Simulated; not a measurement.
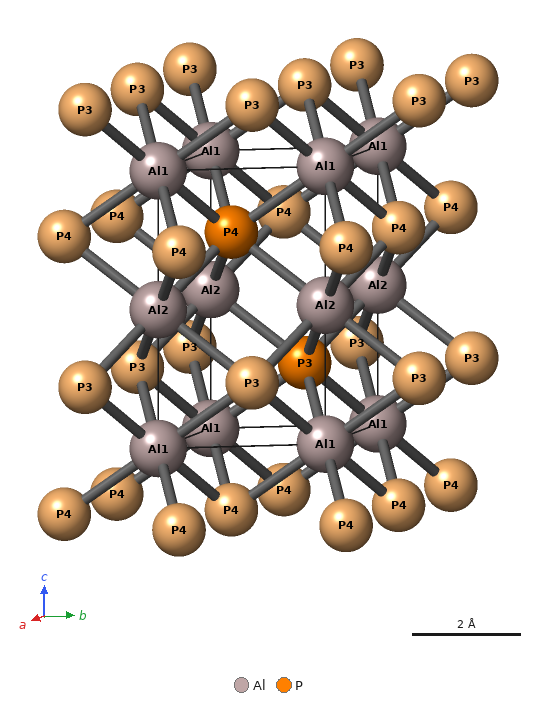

*The input geometry (ball-and-stick view of the cell of the calculation, seen slightly off an axis; neighbours outside the cell are drawn fainter; atoms are numbered from 1 in the order of the input).*

Near neighbours in the crystal (not all of them lie inside the picture): Al has 6 P at 2.25 Å; P has 6 Al at 2.25 Å.

# Single-point calculation, with input and output: AlP

- system: AlP (4 atoms in the cell)
- method: DFT, PBE, all-electron LAPW, scalar-relativistic, no spin polarisation

It belongs to a series of runs on one base structure; here: NiAs relaxed under pressure, LAPW. Figures and captions count atoms from 1; the log counts them from 0 in places.

**Input**
```yaml
crystal:
  lattice:
    - [3.1802445375, 0.0, 0.0]
    - [-1.5901222687, 2.7541725597, 0.0]
    - [0.0, 0.0, 5.2067809384]
  atoms:
    - { symbol: Al, position: [0.0, 0.0, 0.0] }
    - { symbol: Al, position: [0.0, 0.0, 0.5] }
    - { symbol: P, position: [0.3333333333, 0.6666666667, 0.25] }
    - { symbol: P, position: [0.6666666667, 0.3333333333, 0.75] }
kpoints:
  mp_grid: { grid: [12, 12, 7] }
scf:
  occupations: { method: fermi_dirac, width: 0.08 }
hamiltonian:
  xc: pbe
  pseudopotentials: { kind: all_electron, lapw: { basis_error: 0.0005 } }
output:
  forces: true
  stress: true
  eigenvalues: true
  populations: true
```

Hardware: 1 thread of Arm Neoverse V1, 24 GiB of memory available, shared host.

Run as:
```bash
dft run input.yaml --threads 1 --pin off --max-ram 3584MiB --backend cpu --events-out ev --progress --plain --runs-dir out
```

**Output**
```
Al: projections on atomic orbitals take those of the free atom 1s2 2s2 2p6 3s2 3p1, of charge +0.00 (hamiltonian.pseudopotentials.projection_atoms)
P: projections on atomic orbitals take those of the free atom 1s2 2s2 2p6 3s2 3p3, of charge +0.00 (hamiltonian.pseudopotentials.projection_atoms)
LAPW: plane waves up to 8.498 Å⁻¹, error target 5.0e-4 eV per atom; small_component_spin mean_spin; Al in spheres of 1.151 Å, 11 of its electrons in bands, Dirac shells []; P in spheres of 1.100 Å, 13 of its electrons in bands, Dirac shells [] (how accurate: hamiltonian.pseudopotentials.lapw.basis_error, Limitations)
Engine: dft, aarch64-unknown-linux-gnu
Pseudopotentials: kind: all_electron
Pseudopotential: Al, LAPW, valence charge 11, lapw/all_electron/scalar/gaussian/Al, Koelling and Harmon's equation, gaussian nucleus
Pseudopotential: P, LAPW, valence charge 13, lapw/all_electron/scalar/gaussian/P, Koelling and Harmon's equation, gaussian nucleus
Functional definition: PBE
  parameter kappa = 0.804
  parameter beta = 0.06672455060314922
  exchange = pbe_x(kappa = kappa, mu = beta*pi^2/3)
  correlation = pbe_c(beta = beta)
Crystal: 4 atoms, lattice volume = 45.606 Å³
Basis set: ecut = 275.1621078842282 eV, 465 PW (Γ), exchange–correlation at level 2
Bands: 29, of which v1, the nominal top of the filled ones, is band 24 counted from 1 (23 counted from 0)
Symmetry: 24 space group operations
Space group: P63/mmc (ITA 194), of the structure as read, at distance tolerance 3.6e-5 Å
k-points: 76 of 1008
Non-local potential: Al, projectors of the file, none
Non-local potential: P, projectors of the file, none
Initial density: superposition of atomic densities (chi_scale 0.1, normalization cell, long waves kept (reshape's long-wave potential 0.00 eV rms))
Initial wavefunctions: plane waves of lowest kinetic energy (no species holds an atomic orbital)
Functional: x = pbe(κ = 0.804, μ = 0.2195149727645171), c = pbe(β = 0.06672455060314922)
iter 1 solved again at ethr=2.58e-3 eV; its pass at ethr=1.00e-1 eV (dr2=1.24e0 eV) is discarded
SCF iter   1: F=—  HF=-31831.558151 eV  |F-HF|=—  |Δ(HF+E_count)|=         —  Δρ=5.07e-2  dr2=1.24e0  ethr=2.58e-3  ⟨swp⟩=2.0  Hψ=15602  notcnv=0
preconditioner: auto → Kerker (q_TF=auto, 2.752 Å⁻¹)  [metal: Δε(μ)=0.026 eV  Ē_g=10.958 eV  σ=0.080 eV  W_gap=0.08  n_scr=22 (ndim 8)  ℏωp=22.0 eV  f_vac=0.000  D(μ)=0.40/eV (n_scr^D=2)]
SCF iter   2: F=—  HF=-31831.263529 eV  |F-HF|=—  |Δ(HF+E_count)|=   2.95e-1  Δρ=3.15e-2  dr2=5.00e-1  ethr=2.58e-3  ⟨swp⟩=2.0  Hψ=6232  notcnv=0
SCF iter   3: F=—  HF=-31831.140116 eV  |F-HF|=—  |Δ(HF+E_count)|=   1.23e-1  Δρ=9.47e-3  dr2=5.21e-2  ethr=1.04e-3  ⟨swp⟩=2.1  Hψ=6238  notcnv=0  defer=1
iter 4 solved again at ethr=2.03e-6 eV; its pass at ethr=1.09e-4 eV (dr2=9.75e-4 eV) is discarded
SCF iter   4: F=—  HF=-31831.134327 eV  |F-HF|=—  |Δ(HF+E_count)|=         —  Δρ=1.63e-3  dr2=9.72e-4  ethr=2.03e-6  ⟨swp⟩=2.1  Hψ=10398  notcnv=0
the basis was enlarged: its passes take 3.9 MiB over the memory plan, 1 of 1 planned eigensolver slots
SCF iter   5: F=—  HF=-31831.133952 eV  |F-HF|=—  |Δ(HF+E_count)|=   3.76e-4  Δρ=6.42e-4  dr2=1.21e-4  ethr=2.03e-6  ⟨swp⟩=2.3  Hψ=5905  notcnv=0
SCF iter   6: F=—  HF=-31831.134024 eV  |F-HF|=—  |Δ(HF+E_count)|=   7.21e-5  Δρ=1.18e-4  dr2=5.88e-6  ethr=2.53e-7  ⟨swp⟩=3.0  Hψ=6220  notcnv=0
SCF iter   7: F=—  HF=-31831.134023 eV  |F-HF|=—  |Δ(HF+E_count)|=   1.16e-6  Δρ=3.99e-5  dr2=9.21e-7  ethr=1.23e-8  ⟨swp⟩=2.9  Hψ=6090  notcnv=0
SCF iter   8: F=—  HF=-31831.134023 eV  |F-HF|=—  |Δ(HF+E_count)|=   2.38e-9  Δρ=1.64e-5  dr2=1.51e-7  ethr=1.92e-9  ⟨swp⟩=2.2  Hψ=5894  notcnv=0
SCF iter   9: F=-31831.134023 eV  HF=-31831.134023 eV  |F-HF|=1.13e-10  |Δ(HF+E_count)|=   2.37e-8  Δρ=1.92e-6  dr2=1.52e-9  ethr=3.15e-10  ⟨swp⟩=2.1  Hψ=5880  notcnv=0
SCF 1 converged in 9 iterations: F = -31831.134023 eV  dr2 = 1.52e-9
```

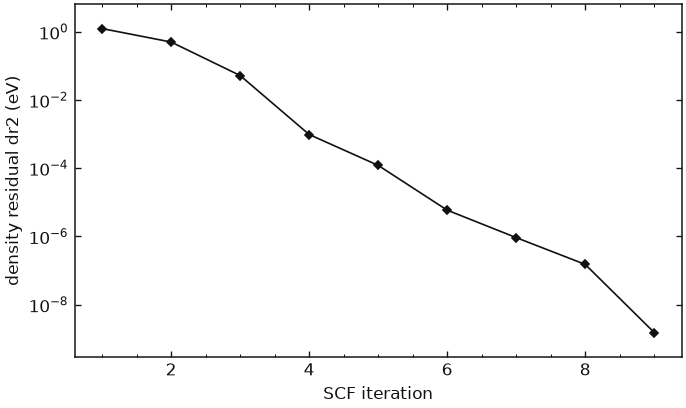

*Convergence of the self-consistent field: density residual dr2 against the SCF iteration.*

The residual falls at every step.

```
the search or the solves at the SCF's close seem to have found levels that the self-consistency loop had missed (the run counts 1). By its estimate they hold under 1e-12 electrons; where the run keeps them, the occupations were computed again with them
SCF converged after 9 iterations
Free energy (F): -31831.134023 eV
Harris-Foulkes:  -31831.134023 eV  (|F-HF|=1.13e-10)
Internal energy: -31831.124712 eV  (E = F + TS)
E sigma→0 (E₀):  -31831.129367 eV
Entropy (-TS):   -0.009310 eV (-2.328 meV/atom)
Fermi energy:    15.454746 eV
--- Per-component energies (eV) ---
  E_band       = -2636.945371
  E_kinetic    = 31987.459584
  E_xc         = -2293.799063
  E_electrostatic = -61524.785233  (all electrons and nuclei)
  E_smearing   = -0.009310  (= −TS)
  E_closure    = 0.000000  (closes the sum)
  E_atoms      = -31814.814375  (free atoms, spherical and without spin; not in F)
  Σ components = -31831.134023   (vs F -31831.134023, Δ=0.00e0)
  Basis errors (estimates in eV, not in F): energy 2.0e-4 per atom: plane waves 1.8e-4 (1.0e-4 summed), levels above the bands 7.9e-28, relativity 7.4e-9, radial functions 2.3e-5, core shells 2.2e-13; eigenvalues (radial functions only) 8.9e-7; not estimated: angular momenta, meshes, grids; target (lapw.basis_error) 5.0e-4; muffin-tin radii Al 1.151 Å, P 1.100 Å
--- Forces (eV/Å), atoms counted from 1 ---
  atom   1  Al    -0.00000000    -0.00000000     0.00000000
  atom   2  Al     0.00000000     0.00000000     0.00000000
  atom   3  P      0.00000000    -0.00000000     0.00000000
  atom   4  P     -0.00000000     0.00000000     0.00000000
  max |Σ_I F_I| component: 3.27e-31 eV/Å
--- Stress (GPa, compression-positive) ---
       75.730797       0.000000       0.000000
        0.000000      75.730797      -0.000000
        0.000000      -0.000000      75.731204
  P = ⅓ Tr σ = 75.7309 GPa (757.309 kbar)
--- Band table (eV; the first three rows and the last of 76) ---
  k-point 0: bands = ["-152.0649", "-152.0649", "-102.5171", "-102.5169", "-102.5040", "-102.5040", "-102.5040", "-102.5040", "-87.6610", "-87.6570", "-49.1441", "-49.1195", "-49.1195", "-49.1158", "-49.1158", "-49.1042", "-1.0257", "2.9146", "5.5538", "14.6638", "14.6638", "15.3746", "15.3746", "16.1357", "18.9224", "19.6993", "21.1464", "21.1464", "21.1918"]
  k-point 1: bands = ["-152.0649", "-152.0649", "-102.5171", "-102.5169", "-102.5040", "-102.5040", "-102.5040", "-102.5040", "-87.6608", "-87.6572", "-49.1421", "-49.1193", "-49.1193", "-49.1160", "-49.1160", "-49.1062", "-0.9220", "2.3795", "6.2699", "14.7166", "14.7166", "15.1614", "15.3691", "15.3691", "19.3975", "19.7468", "20.5325", "20.5325", "20.7312"]
  k-point 2: bands = ["-152.0649", "-152.0649", "-102.5170", "-102.5170", "-102.5040", "-102.5040", "-102.5040", "-102.5040", "-87.6602", "-87.6577", "-49.1366", "-49.1188", "-49.1188", "-49.1165", "-49.1165", "-49.1118", "-0.6124", "1.4567", "7.7318", "13.3341", "14.8611", "14.8611", "15.3334", "15.3334", "19.8622", "19.8622", "19.8703", "19.8898", "20.0948"]
  k-point 75: bands = ["-152.0649", "-152.0649", "-102.5170", "-102.5170", "-102.5041", "-102.5041", "-102.5040", "-102.5040", "-87.6590", "-87.6581", "-49.1278", "-49.1219", "-49.1219", "-49.1210", "-49.1210", "-49.1191", "4.3357", "4.3357", "6.9406", "7.5653", "7.8214", "7.8214", "14.1230", "14.1230", "17.5502", "18.4230", "18.4230", "19.4272", "24.3667"]
--- Löwdin populations: 4 sites ---
  site symbol       q [e]
     0     Al     12.6142
     1     Al     12.6142
     2      P     15.2586
     3      P     15.2586
  spilling = 0.004545 (of n_electrons = 56.000000)
```

**File populations.tsv**
```
# site	symbol	l	j	q
# orbitals = lowdin
# n_electrons = 56.000000
# spilling = 0.004545
# projection_atom_Al: 1s2 2s2 2p6 3s2 3p1
# projection_atom_P: 1s2 2s2 2p6 3s2 3p3
0	Al	0_1S	-	1.999693
0	Al	0_2S	-	1.973578
0	Al	0_3S	-	0.696282
0	Al	1_2P	-	5.989697
0	Al	1_3P	-	1.954925
1	Al	0_1S	-	1.999693
1	Al	0_2S	-	1.973578
1	Al	0_3S	-	0.696282
1	Al	1_2P	-	5.989697
1	Al	1_3P	-	1.954925
2	P	0_1S	-	1.999655
2	P	0_2S	-	1.975548
2	P	0_3S	-	1.283361
2	P	1_2P	-	5.995645
2	P	1_3P	-	4.004359
3	P	0_1S	-	1.999655
3	P	0_2S	-	1.975548
3	P	0_3S	-	1.283361
3	P	1_2P	-	5.995645
3	P	1_3P	-	4.004359
```

**Results in brief**

| quantity | value |
| --- | --- |
| outcome | converged |
| space group (tolerance 0.01 Å) | P6₃/mmc (194) |
| electrons in bands (core shells apart) | 48 |
| free energy | −31831.1340 eV |
| Fermi energy | 15.455 eV |
| pressure | 75.73 GPa |
| largest force (length of the vector) | under 0.001 eV/Å |
| wall time | 31 s |
| peak memory | 0.48 GiB |

The cell is under a pressure of 76 GPa at this level, so it is not at its equilibrium volume.
